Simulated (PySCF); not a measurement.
```xyz
15

B     2.0225   -0.7209   -0.5138
N     1.8262   -0.1375    0.7314
Si    0.6997    1.1117    1.2290
Si   -1.1610    1.0463   -0.1401
Si   -2.0533   -1.0513   -0.5617
H     1.3225   -0.3979   -1.3992
H     2.8735   -1.5133   -0.6663
H     2.4552   -0.4320    1.4637
H     0.4302    0.7703    2.6377
H     1.4733    2.3663    1.2697
H    -0.8936    1.7555   -1.4041
H    -2.1870    1.9042    0.4882
H    -2.0832   -1.8709    0.6564
H    -3.4372   -1.0122   -1.0486
H    -1.2921   -1.8105   -1.5554
```

Geometry: GFN2-xTB.

These are results of PBE0/pcSseg-1, SCF density, gas phase, non-relativistic in PySCF 2.14.0, not measurements.

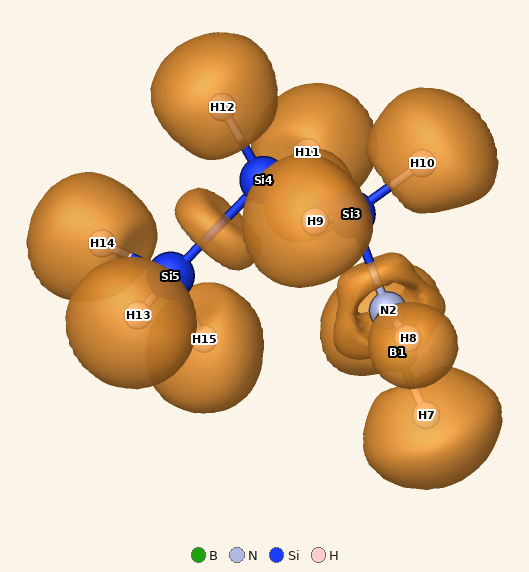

BH10NSi3 (SMILES BN[SiH2][SiH2][SiH3]). Isosurface of the electron localisation function at 0.8 (orange), seen at a tilt. Core shells and regions of very low density are left out.

Where are the electrons localised?

At this value the surface marks out two regions between bonded Si–Si atoms (shared pairs), ten regions around hydrogen nuclei and one region on N in which the atom's valence shell and bonds are merged.

Values along some short contacts:
B–N (1.39 Å): the ELF peaks at about 0.95 between the atoms; a short, strongly polar bond. Si–N (1.75 Å): the ELF peaks at about 0.90 between the atoms (a shared but strongly polarised pair).

Cost: the PBE0/pcSseg-1 NMR shielding run behind this (15 atoms in its input) took 40 s on one thread of Arm Neoverse N1, with a peak memory of 0.73 GiB. The host was shared with other jobs, which can slow a run.
